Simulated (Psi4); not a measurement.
# Single-point calculation, with input and output: AlH2O

The run: single-point calculation of AlH2O, multiplicity 2. Method and program: SCS-MP2/aug-pcseg-0, UHF, sfX2C (Psi4 1.11).

The geometry comes from this level: PBE0-D4/def2-TZVP.

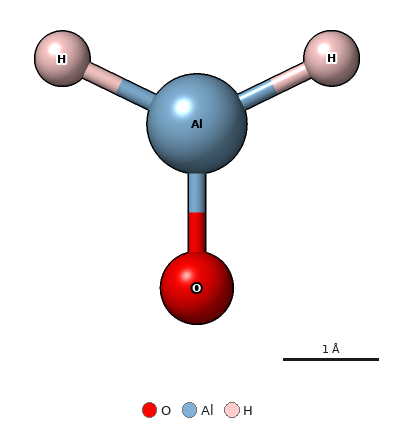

Fig. 1: The input geometry (ball-and-stick view, seen on its broad side). Sticks mark near contacts.

## The input (run_ase.py)
```python
import numpy as np
from ase.calculators.psi4 import Psi4
from ase import Atoms

mol = Atoms(['O', 'Al', 'H', 'H'], positions=[
    [0.062600, -0.856300, 1.401400],
    [0.011300, 0.029900, -0.080400],
    [-1.149600, -0.360800, -1.076000],
    [1.131100, 1.126800, -0.265300],
])
calc = Psi4(atoms=mol, method='scs-mp2', basis='aug-pcseg-0', memory='1600MB', num_threads=1, charge=0, multiplicity=2, label='psi4-calc', reference='uhf')
calc.psi4.set_options({'scf_type': 'df', 'freeze_core': True, 'mp2_type': 'df', 'relativistic': 'x2c'})
mol.calc = calc

print(f'energy: {mol.get_potential_energy():.6f} eV')
```

Hardware: 1 thread of Intel Xeon @ 2.90GHz (Ice Lake), 192 GiB of memory available, shared host.

Launched with:
```bash
python run_ase.py
```

## The program's output
```
Relativistic analytic gradients are not implemented yet, re-routing to finite differences.

   => Loading Basis Set <=

    Name: AUG-PCSEG-0
    Role: ORBITAL
    Keyword: BASIS

         ---------------------------------------------------------
                                   SCF
                              UHF Reference
                        1 Threads,   1525 MiB Core
         ---------------------------------------------------------

  ==> Geometry <==

    Molecular point group: c1
    Full point group: C1

    Geometry (in Angstrom), charge = 0, multiplicity = 2:

       Center              X                  Y                   Z               Mass
    ------------   -----------------  -----------------  -----------------  -----------------
         O            0.033983238713    -0.586970438891     0.981456041291    15.994914619570
         AL          -0.017316761287     0.299229561109    -0.500343958709    26.981538530000
         H           -1.178216761287    -0.091470438891    -1.495943958709     1.007825032230
         H            1.102483238713     1.396129561109    -0.685243958709     1.007825032230

  Running in c1 symmetry.

  Rotational constants: A =      4.14450  B =      0.50513  C =      0.45025 [cm^-1]
  Rotational constants: A = 124248.94045  B =  15143.29130  C =  13498.15465 [MHz]
  Nuclear repulsion =   43.785130971524083

  Charge       = 0
  Multiplicity = 2
  Electrons    = 23
  Nalpha       = 12
  Nbeta        = 11

  ==> Algorithm <==

  SCF Algorithm Type is DF.
  DIIS enabled.
  MOM disabled.
  Fractional occupation disabled.
  Guess Type is SAD.
  Energy threshold   = 1.00e-08
  Density threshold  = 1.00e-08
  Integral threshold = 1.00e-12

  ==> Primary Basis <==

  Basis Set: AUG-PCSEG-0
    Blend: AUG-PCSEG-0
    Number of shells: 22
    Number of basis functions: 36
    Number of Cartesian functions: 36
    Spherical Harmonics?: true
    Max angular momentum: 1

   => Loading Basis Set <=

    Name: (AUG-PCSEG-0 AUX)
    Role: JKFIT
    Keyword: DF_BASIS_SCF

   => Loading Basis Set <=

    Name: (AUG-PCSEG-0 AUX)
    Role: DECON
    Keyword: BASIS_RELATIVISTIC

  ==> Integral Setup <==

  DFHelper Memory: AOs need 0.003 GiB; user supplied 1.118 GiB.
  SCF_SUBTYPE=INCORE selected. In-core MEM_DF algorithm will be used.
  Using in-core AOs.

  ==> MemDFJK: Density-Fitted J/K Matrices <==

    J tasked:                   Yes
    K tasked:                   Yes
    wK tasked:                   No
    Memory [MiB]:              1144
    Algorithm:                 Core
    Schwarz Cutoff:           1E-12
    Mask sparsity (%):       0.1543
    Fitting Condition:        1E-10

   => Auxiliary Basis Set <=

  Basis Set: (AUG-PCSEG-0 AUX)
    Blend: DEF2-UNIVERSAL-JKFIT
    Number of shells: 75
    Number of basis functions: 241
    Number of Cartesian functions: 288
    Spherical Harmonics?: true
    Max angular momentum: 4

 OEINTS: Using relativistic (X2C) overlap, kinetic, and potential integrals.
         ------------------------------------------------------------
         Spin-Free X2C Integrals at the One-Electron Level (SFX2C-1e)
         ------------------------------------------------------------

  ==> X2C Options <==

    Computational Basis: AUG-PCSEG-0
    X2C Basis: (AUG-PCSEG-0 AUX)
    The X2C Hamiltonian will be computed in the X2C Basis

    Comparing only 36 out of 58 elements of H_Dirac

    The 1-norm of |H_X2C - H_Dirac| is: 37.744170373967

    WARNING: The X2C and Dirac Hamiltonians have substatially different eigenvalues!
             This is probably caused by the recontraction of the basis set.

  Minimum eigenvalue in the overlap matrix is 4.9008924787E-03.
  Reciprocal condition number of the overlap matrix is 8.5498245482E-04.
    Using symmetric orthogonalization.

  ==> Pre-Iterations <==

  SCF Guess: Superposition of Atomic Densities via on-the-fly atomic UHF (no occupation information).

   -------------------------
    Irrep   Nso     Nmo
   -------------------------
     A         36      36
   -------------------------
    Total      36      36
   -------------------------

  ==> Iterations <==

                           Total Energy        Delta E     RMS |[F,P]|

   @DF-UHF iter SAD:  -316.72035407387261   -3.16720e+02   0.00000e+00
   @DF-UHF iter   1:  -317.42238836228961   -7.02034e-01   2.03410e-02 DIIS/ADIIS
   @DF-UHF iter   2:  -316.96631738668475    4.56071e-01   3.54390e-02 DIIS/ADIIS
   @DF-UHF iter   3:  -317.77510009317882   -8.08783e-01   5.48203e-03 DIIS/ADIIS
   @DF-UHF iter   4:  -317.82717172621165   -5.20716e-02   3.32528e-03 DIIS/ADIIS
   @DF-UHF iter   5:  -317.85430524944240   -2.71335e-02   8.41993e-04 DIIS/ADIIS
   @DF-UHF iter   6:  -317.85499311884257   -6.87869e-04   8.70506e-04 DIIS/ADIIS
   @DF-UHF iter   7:  -317.85646341069571   -1.47029e-03   2.50464e-04 DIIS/ADIIS
   @DF-UHF iter   8:  -317.85654626292694   -8.28522e-05   2.06381e-04 DIIS/ADIIS
   @DF-UHF iter   9:  -317.85660835626140   -6.20933e-05   2.18227e-05 DIIS
   @DF-UHF iter  10:  -317.85660881760424   -4.61343e-07   7.52330e-06 DIIS
   @DF-UHF iter  11:  -317.85660889676882   -7.91646e-08   1.26326e-06 DIIS
   @DF-UHF iter  12:  -317.85660889910997   -2.34115e-09   4.49370e-07 DIIS
   @DF-UHF iter  13:  -317.85660889939413   -2.84160e-10   6.81594e-08 DIIS
   @DF-UHF iter  14:  -317.85660889940931   -1.51772e-11   2.17980e-08 DIIS
   @DF-UHF iter  15:  -317.85660889941113   -1.81899e-12   1.22680e-08 DIIS
   @DF-UHF iter  16:  -317.85660889941209   -9.66338e-13   9.22220e-09 DIIS
  Energy and wave function converged.

  ==> Post-Iterations <==

   @Spin Contamination Metric:   6.647867631E-03
   @S^2 Expected:                7.500000000E-01
   @S^2 Observed:                7.566478676E-01
   @S   Expected:                5.000000000E-01
   @S   Observed:                5.000000000E-01

    Orbital Energies [Eh]
    ---------------------

    Alpha Occupied:

       1A    -58.590775     2A    -20.628122     3A     -4.897873
       4A     -3.265188     5A     -3.264833     6A     -3.264391
       7A     -1.332495     8A     -0.630448     9A     -0.618763
      10A     -0.543289    11A     -0.524713    12A     -0.456437

    Alpha Virtual:

      13A      0.017395    14A      0.033236    15A      0.049936
      16A      0.053531    17A      0.099902    18A      0.101357
      19A      0.134787    20A      0.166344    21A      0.177335
      22A      0.272198    23A      0.304704    24A      0.316048
      25A      0.352183    26A      0.354101    27A      0.415625
      28A      0.800068    29A      0.803278    30A      0.873793
      31A      1.053421    32A      1.122532    33A      1.654724
      34A      1.915575    35A      1.966624    36A      2.109529

    Beta Occupied:

       1A    -58.591577     2A    -20.589633     3A     -4.899018
       4A     -3.266801     5A     -3.265844     6A     -3.265338
       7A     -1.170995     8A     -0.591408     9A     -0.493892
      10A     -0.485218    11A     -0.459674

    Beta Virtual:

      12A      0.018067    13A      0.033308    14A      0.044565
      15A      0.050615    16A      0.069304    17A      0.100498
      18A      0.100982    19A      0.142316    20A      0.169690
      21A      0.178619    22A      0.311871    23A      0.323234
      24A      0.328401    25A      0.356920    26A      0.400430
      27A      0.417379    28A      0.797631    29A      0.804753
      30A      0.880510    31A      1.057980    32A      1.126988
      33A      1.699832    34A      1.999303    35A      2.093357
      36A      2.138014

    Final Occupation by Irrep:
              A
    DOCC [    11 ]
    SOCC [     1 ]
    NA   [    12 ]
    NB   [    11 ]

  @DF-UHF Final Energy:  -317.85660889941209

   => Energetics <=

    Nuclear Repulsion Energy =             43.7851309715240831
    One-Electron Energy =                -528.1867520118431685
    Two-Electron Energy =                 166.5450121409069482
    Total Energy =                       -317.8566088994120946

  UHF NO Occupations:
  HONO-2 :   10  A 1.9992103
  HONO-1 :   11  A 1.9983541
  HONO-0 :   12  A 1.0000000
  LUNO+0 :   13  A 0.0016459
  LUNO+1 :   14  A 0.0007897
  LUNO+2 :   15  A 0.0004409
  LUNO+3 :   16  A 0.0003789

Computation Completed

Properties will be evaluated at   0.000000,   0.000000,   0.000000 [a0]

Properties computed using the SCF density matrix

 Multipole Moments:

 ------------------------------------------------------------------------------------
     Multipole            Electronic (a.u.)      Nuclear  (a.u.)        Total (a.u.)
 ------------------------------------------------------------------------------------

 L = 1.  Multiply by 2.5417464519 to convert [e a0] to [Debye]
 Dipole X            :          0.0258388           -0.0547747           -0.0289358
 Dipole Y            :         -0.4400335            0.9427464            0.5027129
 Dipole Z            :          0.7352433           -1.5760525           -0.8408091
 Magnitude           :                                                    0.9800600

 ------------------------------------------------------------------------------------

	total time  =          1 seconds =       0.02 minutes
   => Loading Basis Set <=

    Name: (AUG-PCSEG-0 AUX)
    Role: DECON
    Keyword: BASIS_RELATIVISTIC

 MINTS: Wrapper to libmints.

   Calculation information:
      Number of threads:                 1
      Number of atoms:                   4
      Number of AO shells:              22
      Number of SO shells:              22
      Number of primitives:             36
      Number of atomic orbitals:        36
      Number of basis functions:        36

      Number of irreps:                  1
      Integral cutoff                 1.00e-12
      Number of functions per irrep: [  36 ]

 OEINTS: Overlap, kinetic, potential, dipole, and quadrupole integrals
         stored in file 35.

      Computing two-electron integrals...done
      Computed 208119 non-zero two-electron integrals.
        Stored in file 33.

  Module OCC Options:
  ----------------------------------------------------------------------------
  ACTIVE                        => (empty)
  BASIS_RELATIVISTIC            => (empty)
  BENCH                         => (empty)
  CACHELEVEL                    => (empty)
  CCL_ENERGY                    => (empty)
  CC_MAXITER                    => (empty)
  CC_TYPE                       => (empty)
  CEPA_OS_SCALE                 => (empty)
  CEPA_SOS_SCALE                => (empty)
  CEPA_SS_SCALE                 => (empty)
  CEPA_TYPE                     => (empty)
  CI_TYPE                       => (empty)
  CUBEPROP_BASIS_FUNCTIONS      => (empty)
  CUBEPROP_FILEPATH             => (empty)
  CUBEPROP_ISOCONTOUR_THRESHOLD => (empty)
  CUBEPROP_ORBITALS             => (empty)
  CUBEPROP_TASKS                => (empty)
  CUBIC_BASIS_TOLERANCE         => (empty)
  CUBIC_BLOCK_MAX_POINTS        => (empty)
  CUBIC_GRID_OVERAGE            => (empty)
  CUBIC_GRID_SPACING            => (empty)
  CUTOFF                        => (empty)
  DDX                           => (empty)
  DEBUG                         => (empty)
  DERTYPE                       => (empty)
  DF_BASIS_CC                   => (empty)
  DIE_IF_NOT_CONVERGED          => (empty)
  DIIS_MAX_VECS                 => (empty)
  DIIS_MIN_VECS                 => (empty)
  DKH_ORDER                     => (empty)
  DOCC                          => (empty)
  DO_DIIS                       => (empty)
  DO_LEVEL_SHIFT                => (empty)
  DO_SCS                        => (empty)
  DO_SOS                        => (empty)
  E3_SCALE                      => (empty)
  EA_POLES                      => (empty)
  EKT_EA                        => (empty)
  EKT_IP                        => (empty)
  EP_EA_POLES                   => (empty)
  EP_IP_POLES                   => (empty)
  EP_MAXITER                    => (empty)
  EXTERNAL_POTENTIAL_SYMMETRY   => (empty)
  E_CONVERGENCE                 => 1e-06           !
  FREEZE_CORE                   => 1               !
  FREEZE_CORE_POLICY            => (empty)
  FROZEN_DOCC                   => (empty)
  FROZEN_UOCC                   => (empty)
  INTEGRAL_PACKAGE              => (empty)
  IP_POLES                      => (empty)
  LEVEL_SHIFT                   => (empty)
  LITERAL_CFOUR                 => (empty)
  LS_THC_BASIS_TOLERANCE        => (empty)
  LS_THC_DF                     => (empty)
  LS_THC_PRUNING_SCHEME         => (empty)
  LS_THC_RADIAL_POINTS          => (empty)
  LS_THC_SPHERICAL_POINTS       => (empty)
  LS_THC_S_EPSILON              => (empty)
  LS_THC_WEIGHTS_TOLERANCE      => (empty)
  MAT_NUM_COLUMN_PRINT          => (empty)
  MAX_MOGRAD_CONVERGENCE        => (empty)
  MAX_RADIAL_MOMENT             => (empty)
  MBIS_D_CONVERGENCE            => (empty)
  MBIS_MAXITER                  => (empty)
  MBIS_PRUNING_SCHEME           => (empty)
  MBIS_RADIAL_POINTS            => (empty)
  MBIS_SPHERICAL_POINTS         => (empty)
  MOGRAD_DAMPING                => (empty)
  MOLDEN_WITH_VIRTUAL           => (empty)
  MO_MAXITER                    => (empty)
  MO_READ                       => (empty)
  MO_STEP_MAX                   => (empty)
  MO_WRITE                      => (empty)
  MP2_OS_SCALE                  => (empty)
  MP2_SOS_SCALE                 => (empty)
  MP2_SOS_SCALE2                => (empty)
  MP2_SS_SCALE                  => (empty)
  MP2_TYPE                      => DF              !
  MP_TYPE                       => (empty)
  NAT_ORBS                      => (empty)
  NUM_FROZEN_DOCC               => (empty)
  NUM_FROZEN_UOCC               => (empty)
  NUM_GPUS                      => (empty)
  OCC_ORBS_PRINT                => (empty)
  OEPROP                        => (empty)
  OPT_METHOD                    => (empty)
  ORBITAL_OPTIMIZER_PACKAGE     => (empty)
  ORB_OPT                       => FALSE           !
  ORB_RESP_SOLVER               => (empty)
  ORTH_TYPE                     => (empty)
  OS_SCALE                      => (empty)
  PARENT_SYMMETRY               => (empty)
  PCG_BETA_TYPE                 => (empty)
  PCG_CONVERGENCE               => (empty)
  PCG_MAXITER                   => (empty)
  PCM                           => (empty)
  PE                            => (empty)
  PRINT                         => (empty)
  PRINT_NOONS                   => (empty)
  PROPERTIES                    => (empty)
  PROPERTIES_ORIGIN             => (empty)
  PUREAM                        => (empty)
  QC_MODULE                     => (empty)
  RAS1                          => (empty)
  RAS2                          => (empty)
  RAS3                          => (empty)
  RAS4                          => (empty)
  RELATIVISTIC                  => X2C             !
  RELAXED                       => (empty)
  REMP_A                        => (empty)
  RESTRICTED_DOCC               => (empty)
  RESTRICTED_UOCC               => (empty)
  RMS_MOGRAD_CONVERGENCE        => (empty)
  R_CONVERGENCE                 => (empty)
  SCF_TYPE                      => DF              !
  SCREENING                     => (empty)
  SCS_TYPE                      => (empty)
  SOCC                          => (empty)
  SOS_TYPE                      => (empty)
  SPIN_SCALE_TYPE               => SCS             !
  SS_SCALE                      => (empty)
  SYMMETRIZE                    => (empty)
  TPDM_ABCD_TYPE                => (empty)
  WFN                           => (empty)
  WFN_TYPE                      => OMP2            !
  WRITER_FILE_LABEL             => (empty)
  ZORA_BASIS_TOLERANCE          => (empty)
  ZORA_NR_DEBUG                 => (empty)
  ZORA_PRUNING_SCHEME           => (empty)
  ZORA_RADIAL_POINTS            => (empty)
  ZORA_SPHERICAL_POINTS         => (empty)

 ==============================================================================
 ==============================================================================
 ==============================================================================

                             MP2

 ==============================================================================
 ==============================================================================
 ==============================================================================

	MO spaces per irreps...

	IRREP   FC   AOCC  BOCC  AVIR    BVIR  FV
	==========================================
	   A     6     6     5    24     25     0
	==========================================

	Computing MP2 energy using SCF MOs (Canonical MP2)...
	==============================================================================
	Nuclear Repulsion Energy (a.u.)    :    43.78513097152408
	SCF Energy (a.u.)                  :  -317.85660889941209
	REF Energy (a.u.)                  :  -317.85660889941209
	Alpha-Alpha Contribution (a.u.)    :    -0.01849031132341
	Alpha-Beta Contribution (a.u.)     :    -0.10317460231956
	Beta-Beta Contribution (a.u.)      :    -0.01009065731315
	Scaled_SS Correlation Energy (a.u.):    -0.00952698954552
	Scaled_OS Correlation Energy (a.u.):    -0.12380952278347
	SCS-MP2 Total Energy (a.u.)        :  -317.98994541174108
	SOS-MP2 Total Energy (a.u.)        :  -317.98041842219556
	SCSN-MP2 Total Energy (a.u.)       :  -317.90691140421239
	SCS-MP2-VDW Total Energy (a.u.)    :  -318.00296287469939
	SOS-PI-MP2 Total Energy (a.u.)     :  -318.00105334265947
	MP2 Correlation Energy (a.u.)      :    -0.13175557095612
	MP2 Total Energy (a.u.)            :  -317.98836447036820
	==============================================================================

	total time  =          0 seconds =       0.00 minutes
```

## Standard output
```
energy: -8652.947156 eV
```

## Results in brief

```tsv
quantity	value
outcome	converged
total energy	−317.989945 hartree
SCF energy	−317.856609 hartree
MP2 energy	−317.988364 hartree
correlation energy	−0.133337 hartree
basis functions	36
⟨S²⟩	0.757
wall time	2.6 s
peak memory	0.2 GiB
```
